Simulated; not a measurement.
# Ionisation energy of 1T-NiI₂ bilayer

1T-NiI₂ bilayer between vacuum on both sides (PBE+U-D3(BJ), 12 × 12 k-points in the plane). The curve is the electrostatic potential energy of an electron, averaged over planes parallel to the surface; zero is the valence edge.

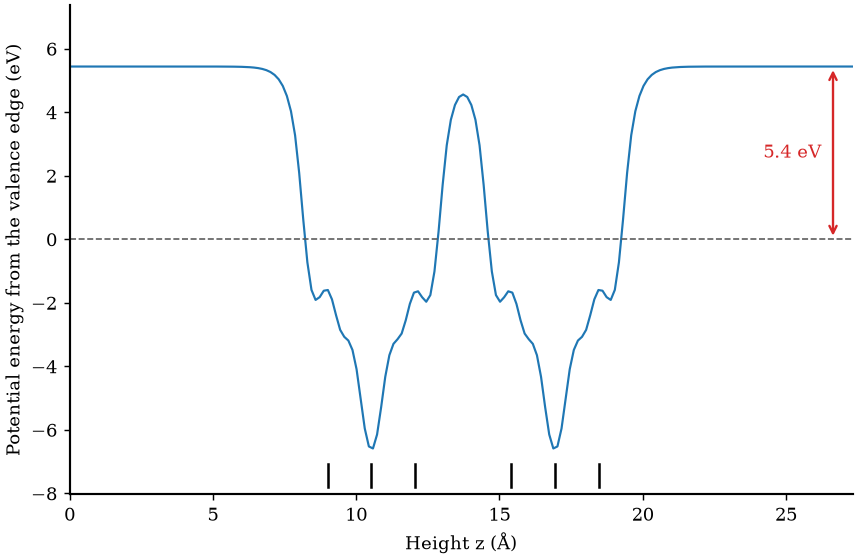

Away from the layers the potential is flat, and its height above the valence edge is the ionisation energy: 5.4 eV on both faces. The ticks at the foot mark the six atomic layers, 9.5 Å from the first to the last. Near the atoms the curve depends on how their cores are smoothed; only its flat parts count here. PBE puts the valence edge too high as a rule, so measured ionisation energies tend to be larger. The sheet is a model: the run doesn't tell whether it can be made.

Unless a measurement is named, the values are calculated.

The run (SCF, bands and DOS, PBE+U-D3(BJ), spin-polarised, NiI2, 6 atoms, k-mesh 12×12×1, cutoff 420 eV) took 60 s on 4 threads of Intel Xeon Platinum 8375C at 2.90GHz (Ice Lake), shared host.
